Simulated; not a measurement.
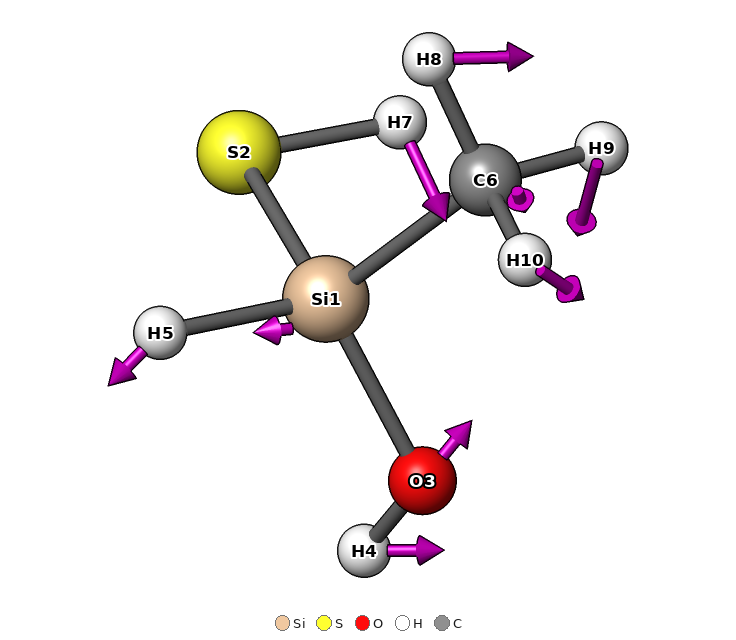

The arrows show one normal mode. Harmonic vibrations computed with RKS PBE0-D4/def2-TZVP at a stationary point of the same level.

**Describe the motion.**

Mostly angle bending.

**Estimate its harmonic wavenumber.**

270 cm⁻¹; it is mode 5 of 24 counted from the lowest.

Run time: the PBE0-D4/def2-TZVP vibrational analysis behind this (10 atoms in its input) took 89 s on 4 threads of Arm Neoverse V2. The host was shared with other jobs. The program was a development build.
